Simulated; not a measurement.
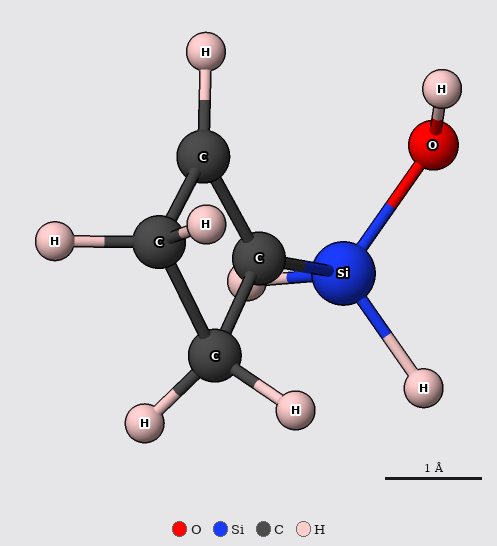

*The structure as given in the input (ball-and-stick view, seen at a tilt).*

Bond lengths as drawn: C–C 1.43 to 1.54 Å, C–H 1.07 to 1.13 Å, C–Si 1.86 Å, H–O 0.98 Å, H–Si 1.46 to 1.47 Å and O–Si 1.65 Å.

Geometry relaxation of C$_{4}$H$_{8}$OSi (part 1 of 2)

System: C$_{4}$H$_{8}$OSi, SMILES O[SiH2]C1=CCC1.
Method: RKS PBE0-D4/STO-3G.

It belongs to a series of runs on one base structure; here: start relaxed.

## Input
```yaml
crystal:
  periodic: [false, false, false]
  atoms:
    - { symbol: O, position_ang: [-2.3769, -1.435, 1.049] }
    - { symbol: Si, position_ang: [-1.6317, -1.1212, -0.3929] }
    - { symbol: C, position_ang: [-0.0832, -0.1296, -0.0949] }
    - { symbol: C, position_ang: [0.9311, -0.0754, 0.9122] }
    - { symbol: C, position_ang: [1.7005, 0.9649, 0.2209] }
    - { symbol: C, position_ang: [0.6623, 0.9421, -0.9028] }
    - { symbol: H, position_ang: [-2.0118, -0.9405, 1.8091] }
    - { symbol: H, position_ang: [-1.261, -2.4033, -1.0204] }
    - { symbol: H, position_ang: [-2.5156, -0.3414, -1.2541] }
    - { symbol: H, position_ang: [0.9764, -0.6073, 1.8853] }
    - { symbol: H, position_ang: [1.7529, 1.9372, 0.7745] }
    - { symbol: H, position_ang: [2.7281, 0.6752, -0.0382] }
    - { symbol: H, position_ang: [0.0725, 1.8936, -1.071] }
    - { symbol: H, position_ang: [1.0434, 0.6116, -1.848] }
basis:
  gaussian: { orbitals: STO-3G }
hamiltonian:
  xc: pbe0
  dispersion: d4
relax:
  f_tol: 0.02
  max_steps: 40
scf:
  lower_state_search: "off"
output:
  orbitals: {}
```

Command:
```bash
dft run input.yaml --threads 1 --pin off --max-ram 2048MiB --backend cpu --events-out ev --progress --plain --runs-dir out
```

## Log
```
The last accepted step is kept in [file] (removed where the run ends without a failure and the disk answers)
Engine: dft, aarch64-unknown-linux-gnu
Functional definition: PBE0
  parameter a = 0.25
  parameter kappa = 0.804
  parameter beta = 0.06672455060314922
  exchange = (1 - a)*pbe_x(kappa = kappa, mu = beta*pi^2/3) + a*exact_x
  correlation = pbe_c(beta = beta)
these checks for a lower state are left out or cut short: stability, starts, cluster_reference, orbital_swaps, neighbouring_geometries, increment
617 factors; integrals over basis functions are off by at most 1.2e-5 eV
mean field evaluation 1: about -14019.0425 eV, gradient 2.2e1 eV
mean field evaluation 2: about -14019.4304 eV, gradient 2.1e1 eV
mean field evaluation 4: about -14020.6714 eV, gradient 1.3e0 eV
mean field evaluation 8: about -14020.5955 eV, gradient 2.5e-2 eV
mean field evaluation 16: about -14020.5955 eV, gradient 3.1e-6 eV
mean field -14020.59548992 eV, -515.2473807537 hartree, gradient 3.1e-6 eV, S^2 0.000000; 0 other end points of the search recorded, 0 dependent functions left out
the calculation of the forces begins
reference -14020.59551030 eV, -515.2473815026 hartree; 27, 27 occupied and 15, 15 virtual orbitals, 617 factors
relax step   1: F+E_penalty+E_count = -14020.86024965 eV  Δ(F+E_penalty+E_count) = +0.000e0 eV  max|allowed force component| = 5.316e0 eV/Å  Δτ_max = 0.0000 Å  (14 SCF iters, accepted)
these checks for a lower state are left out or cut short: stability, starts, cluster_reference, orbital_swaps, neighbouring_geometries, increment
617 factors; integrals over basis functions are off by at most 1.2e-5 eV
mean field -14021.08332535 eV, -515.2653083750 hartree, gradient 2.0e-6 eV, S^2 0.000000; 0 other end points of the search recorded, 0 dependent functions left out
[... from here on the field's lines of each further geometry are left out, up to the last ...]
relax step   2: F+E_penalty+E_count = -14021.34735436 eV  Δ(F+E_penalty+E_count) = -4.871e-1 eV  max|allowed force component| = 9.642e-1 eV/Å  Δτ_max = 0.0724 Å  (18 SCF iters, accepted)
relax step   3: F+E_penalty+E_count = -14021.41521379 eV  Δ(F+E_penalty+E_count) = -6.786e-2 eV  max|allowed force component| = 6.474e-1 eV/Å  Δτ_max = 0.0640 Å  (18 SCF iters, accepted)
relax step   4: F+E_penalty+E_count = -14021.41384001 eV  Δ(F+E_penalty+E_count) = +1.374e-3 eV  max|allowed force component| = 6.128e-1 eV/Å  Δτ_max = 0.0772 Å  (18 SCF iters, rejected (line search))
relax step   5: F+E_penalty+E_count = -14021.43579701 eV  Δ(F+E_penalty+E_count) = -2.058e-2 eV  max|allowed force component| = 1.579e-1 eV/Å  Δτ_max = 0.0374 Å  (18 SCF iters, accepted)
relax step   6: F+E_penalty+E_count = -14021.44686745 eV  Δ(F+E_penalty+E_count) = -1.107e-2 eV  max|allowed force component| = 4.965e-1 eV/Å  Δτ_max = 0.0970 Å  (17 SCF iters, accepted)
relax step   7: F+E_penalty+E_count = -14021.45804387 eV  Δ(F+E_penalty+E_count) = -1.118e-2 eV  max|allowed force component| = 3.283e-1 eV/Å  Δτ_max = 0.0725 Å  (17 SCF iters, accepted)
relax step   8: F+E_penalty+E_count = -14021.46635282 eV  Δ(F+E_penalty+E_count) = -8.309e-3 eV  max|allowed force component| = 5.374e-1 eV/Å  Δτ_max = 0.1166 Å  (17 SCF iters, accepted)
relax step   9: F+E_penalty+E_count = -14021.47258856 eV  Δ(F+E_penalty+E_count) = -6.236e-3 eV  max|allowed force component| = 2.137e-1 eV/Å  Δτ_max = 0.0575 Å  (18 SCF iters, accepted)
relax step  10: F+E_penalty+E_count = -14021.47437374 eV  Δ(F+E_penalty+E_count) = -1.785e-3 eV  max|allowed force component| = 4.478e-2 eV/Å  Δτ_max = 0.0494 Å  (18 SCF iters, accepted)
the calculation of the forces begins
reference -14021.21140734 eV, -515.2700153013 hartree; 27, 27 occupied and 15, 15 virtual orbitals, 617 factors
relax step  11: F+E_penalty+E_count = -14021.47511550 eV  Δ(F+E_penalty+E_count) = -7.418e-4 eV  max|allowed force component| = 2.432e-2 eV/Å  Δτ_max = 0.0329 Å  (18 SCF iters, accepted)
these checks for a lower state are left out or cut short: stability, starts, cluster_reference, orbital_swaps, neighbouring_geometries, increment
617 factors; integrals over basis functions are off by at most 2.1e-5 eV
mean field -14021.21171090 eV, -515.2700264570 hartree, gradient 1.4e-6 eV, S^2 0.000000; 0 other end points of the search recorded, 0 dependent functions left out
the calculation of the forces begins
reference -14021.21173137 eV, -515.2700272090 hartree; 27, 27 occupied and 15, 15 virtual orbitals, 617 factors
relax step  12: F+E_penalty+E_count = -14021.47536618 eV  Δ(F+E_penalty+E_count) = -2.507e-4 eV  max|allowed force component| = 1.881e-2 eV/Å  Δτ_max = 0.0308 Å  (18 SCF iters, accepted)
```

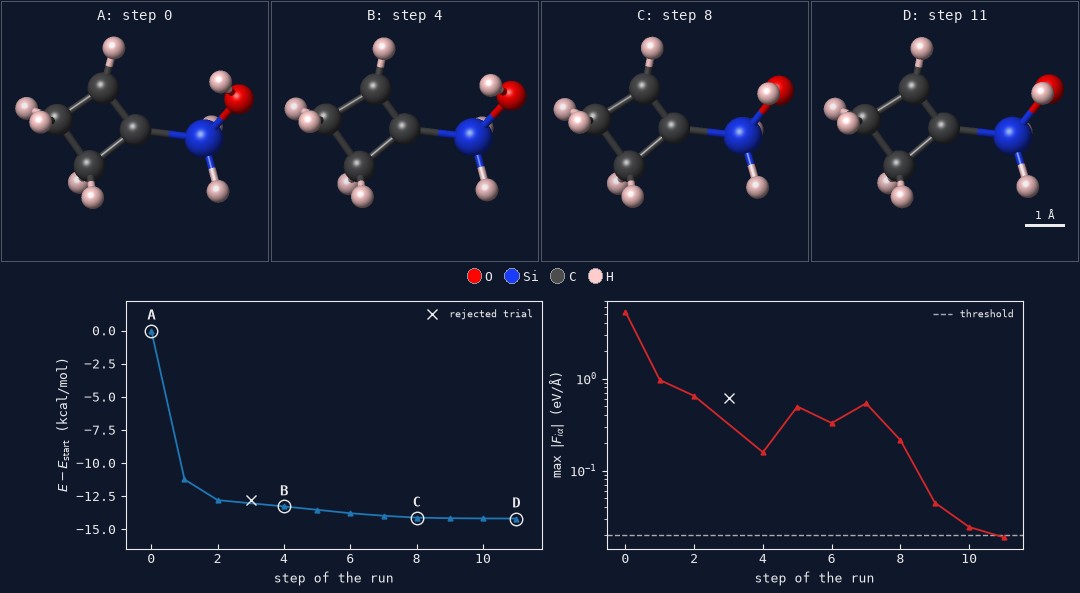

*Frames of the relaxation (ball-and-stick view, seen at a tilt) above the curves, on which the letters mark them (the first geometry is step 0 here and step 1 in the log).*

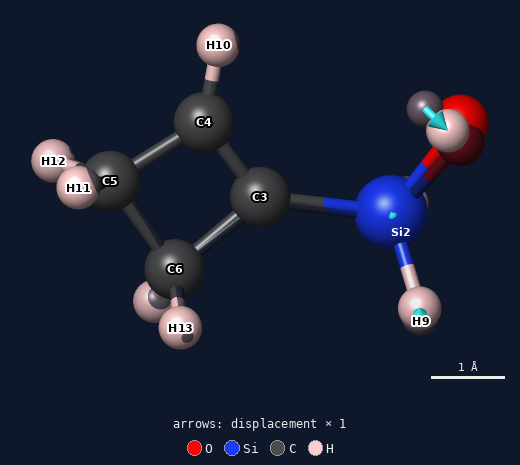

*Start (faint) and end (solid) with the displacements as teal arrows, at true length (ball-and-stick view, seen at a tilt). The two geometries are laid on each other by the best rigid fit.*

Over 11 geometry steps the energy falls by 14.2 kcal/mol. The largest force component goes from 5.3 to 0.019 eV/Å. The line search rejected the trial step at point 3 (counted from 0) and went back. The largest move after the best rigid fit is that of H7, 0.45 Å. By element the largest moves are H 0.45 Å, O 0.31 Å, Si 0.08 Å, C 0.06 Å. Distances before and after: C3–C4 1.430 → 1.346 Å, C4–C5 1.467 → 1.527 Å, O1–Si2 1.653 → 1.712 Å, C5–C6 1.530 → 1.572 Å. Among the angles that change: Si2–O1–H7 114.4° → 103.6°, C5–C4–H10 137.0° → 130.8°, C3–C4–H10 128.9° → 133.5°. (Atoms are counted from 1 in the order of the input.)

```
Total energy: -14021.47538664 eV, -515.2797163618 hartree
Atom 0 at    -2.239250    -1.696668     1.143598 Å, force    -0.009534     0.014243     0.018807 eV/Å
Atom 1 at    -1.581261    -1.129678    -0.332260 Å, force     0.004523    -0.007272    -0.018068 eV/Å
Atom 2 at    -0.028425    -0.143979    -0.068741 Å, force     0.003679     0.012573     0.003776 eV/Å
Atom 3 at     0.893772    -0.068620     0.908204 Å, force    -0.003187    -0.001995     0.002217 eV/Å
Atom 4 at     1.745752     1.001233     0.228973 Å, force     0.001308     0.004295    -0.005406 eV/Å
Atom 5 at     0.677885     0.931654    -0.922867 Å, force    -0.002031    -0.008705    -0.000147 eV/Å
Atom 6 at    -2.426346    -0.844551     1.665782 Å, force     0.006785    -0.017347    -0.007940 eV/Å
Atom 7 at    -1.303341    -2.315846    -1.109181 Å, force    -0.001092     0.004778     0.001369 eV/Å
Atom 8 at    -2.513673    -0.293200    -1.065304 Å, force     0.003382     0.002249     0.003838 eV/Å
Atom 9 at     1.018597    -0.580476     1.869283 Å, force    -0.002863     0.000376    -0.002850 eV/Å
Atom 10 at     1.802180     1.972056     0.746616 Å, force    -0.000469    -0.001944     0.000013 eV/Å
Atom 11 at     2.761166     0.690931    -0.064471 Å, force    -0.001759     0.001251     0.001235 eV/Å
Atom 12 at     0.109236     1.862027    -1.078903 Å, force     0.001501    -0.001271     0.001805 eV/Å
Atom 13 at     1.070709     0.586017    -1.892030 Å, force    -0.000243    -0.001232     0.001350 eV/Å
Dipole moment:     0.005759     0.258792    -0.026517 e Å
Checks for a lower state left out: stability, starts, cluster_reference, orbital_swaps, neighbouring_geometries, increment
```

## Trajectory as extended XYZ (Å, eV, eV/Å), 12 frames, from step=1 to step=12
```
14
Properties=species:S:1:pos:R:3:forces:R:3 step=1 energy=-14020.86025
O    -2.3769   -1.4350    1.0490   -1.9756  -1.7895   0.1237
Si   -1.6317   -1.1212   -0.3929    1.2389   0.4957  -0.7780
C    -0.0832   -0.1296   -0.0949    3.0641  -0.1376   2.8858
C     0.9311   -0.0754    0.9122   -5.3161  -2.2233  -1.7733
C     1.7005    0.9649    0.2209    2.0426   2.3343   0.9431
C     0.6623    0.9421   -0.9028   -1.7860   1.1327  -0.1673
H    -2.0118   -0.9405    1.8091    0.9906   1.1001   0.7987
H    -1.2610   -2.4033   -1.0204   -0.3555   0.5365   0.1400
H    -2.5156   -0.3414   -1.2541    0.1487  -0.2823  -0.0207
H     0.9764   -0.6073    1.8853    0.4663   0.4004  -0.4749
H     1.7529    1.9372    0.7745    0.0773  -0.4595  -0.4040
H     2.7281    0.6752   -0.0382    0.1654   0.0939  -0.3103
H     0.0725    1.8936   -1.0710    0.7672  -0.8399   0.2589
H     1.0434    0.6116   -1.8480    0.4720  -0.3613  -1.2218
14
Properties=species:S:1:pos:R:3:forces:R:3 step=2 energy=-14021.34735
O    -2.4192   -1.4785    1.0701   -0.9270  -0.8030   0.7124
Si   -1.6133   -1.1168   -0.3516    0.5132   0.2905  -0.9290
C    -0.0586   -0.1334   -0.0807    0.5111   0.0489   0.3866
C     0.8792   -0.0801    0.8988   -0.9642  -0.6828  -0.2044
C     1.7124    0.9974    0.2415    0.8556   0.4642   0.2266
C     0.6694    0.9465   -0.9098   -0.5185   0.3180  -0.2854
H    -2.0615   -0.9325    1.8310    0.3724   0.4190  -0.0280
H    -1.3138   -2.3726   -1.0184    0.0391   0.0528   0.1294
H    -2.4870   -0.3957   -1.2626    0.0750   0.0890   0.1127
H     0.9850   -0.6543    1.8309    0.1524   0.2495  -0.0439
H     1.7655    1.9644    0.7752   -0.0821  -0.1330  -0.0470
H     2.7388    0.7200   -0.0538   -0.0633  -0.0852   0.0436
H     0.1214    1.8931   -1.0645   -0.0138  -0.1470   0.0075
H     1.0687    0.6136   -1.8775    0.0501  -0.0809  -0.0810
14
Properties=species:S:1:pos:R:3:forces:R:3 step=3 energy=-14021.41521
O    -2.4046   -1.5119    1.0833   -0.2432  -0.2069   0.6474
Si   -1.6020   -1.1269   -0.3621    0.2312   0.2251  -0.3478
C    -0.0508   -0.1443   -0.0871   -0.3863   0.0783  -0.3262
C     0.8588   -0.0892    0.8925    0.3788  -0.0531   0.3604
C     1.7227    0.9913    0.2427   -0.0644   0.0443   0.0360
C     0.6531    0.9558   -0.9120    0.1896  -0.2574  -0.1505
H    -2.0555   -0.8781    1.7977    0.0161   0.0141  -0.3370
H    -1.2873   -2.3804   -1.0134   -0.0335  -0.0144  -0.0306
H    -2.4689   -0.3692   -1.2456    0.0210  -0.0053   0.0068
H     0.9662   -0.6300    1.8400    0.0694   0.0359   0.0037
H     1.7787    1.9481    0.7834   -0.0091   0.0470   0.0354
H     2.7428    0.6905   -0.0493   -0.0869  -0.0386  -0.0207
H     0.0864    1.8869   -1.0515   -0.0518   0.0856   0.0355
H     1.0473    0.6285   -1.8900   -0.0308   0.0455   0.0876
```

The PBE0-D4/STO-3G relaxation behind this (14 atoms in its input) took 32 s of wall time on one thread of Arm Neoverse V1. The host was shared with other jobs. The program was a development build.
